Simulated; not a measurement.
# Co/hBN/Ni, plane by plane

A film of hBN between Co and Ni, with empty space beyond the electrodes. The atoms were relaxed with PBE with D3(BJ) dispersion.

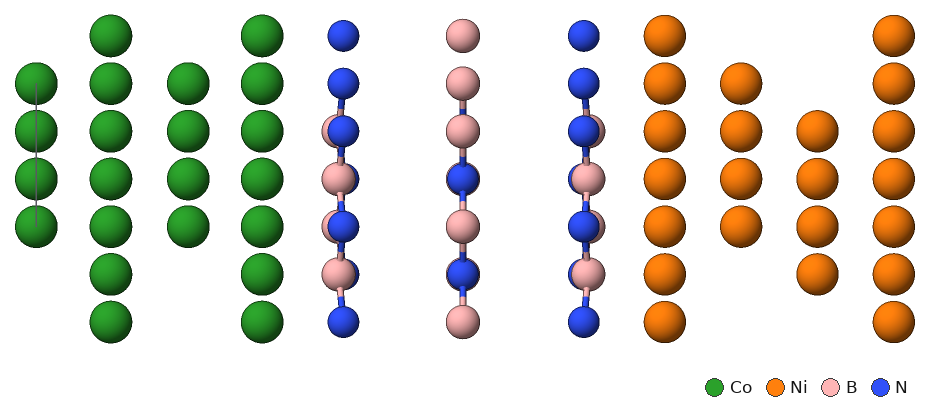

Left to right the picture shows four planes of Co, three planes that hold B and N, and four planes of Ni. From its first to its last plane the hBN film measures 6.40 Å. On both sides the electrode's nearest plane stands 2.06 Å away. To share one net in the plane, the materials are stretched (+) or compressed (−) along the interface: hBN by −0.8 %.

| plane | atoms | distance to the next (Å) |
| --- | --- | --- |
| 1 | 1 Co | 1.95 |
| 2 | 1 Co | 2.02 |
| 3 | 1 Co | 1.93 |
| 4 | 1 Co | 2.06 |
| 5 | 1 B and 1 N | 3.18 |
| 6 | 1 N and 1 B | 3.21 |
| 7 | 1 B and 1 N | 2.06 |
| 8 | 1 Ni | 1.99 |
| 9 | 1 Ni | 1.99 |
| 10 | 1 Ni | 1.99 |
| 11 | 1 Ni |  |

Cost of the run (relaxation of atoms, PBE+D3(BJ), spin-polarised, Co4Ni4B3N3, 14 atoms, k-mesh 12×12×1, cutoff 420 eV): 6.8 min of wall time on 4 threads of Arm Neoverse V1, shared host.
